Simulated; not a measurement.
# Band gap in an electric field: 1T-MgBr₂ three layers, AA

Runs of 1T-MgBr₂ three layers, AA, by PBE; each point is a run of its own.

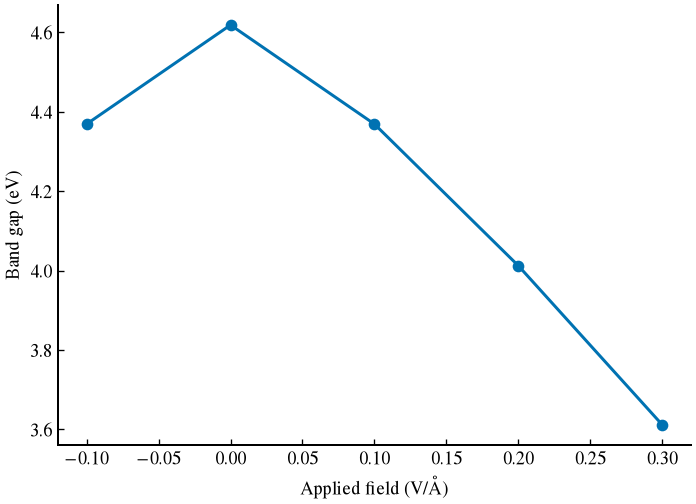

Without a field the gap is 4.62 eV; at 0.3 V/Å it is 3.61 eV.

Values given without a source come from calculations.

Measured cost of this study's runs, whether or not they are used above (PBE-D3(BJ), MgBr2, 9 atoms, k-mesh 12×12×1, cutoff 420 eV), all on 4 threads of Intel Xeon at 2.50GHz (Skylake/Cascade Lake), shared host:

| run | runs | wall time |
| --- | --- | --- |
| SCF, bands and DOS | 1 | 41 s |
| SCF and bands | 4 | 44 to 46 s each |
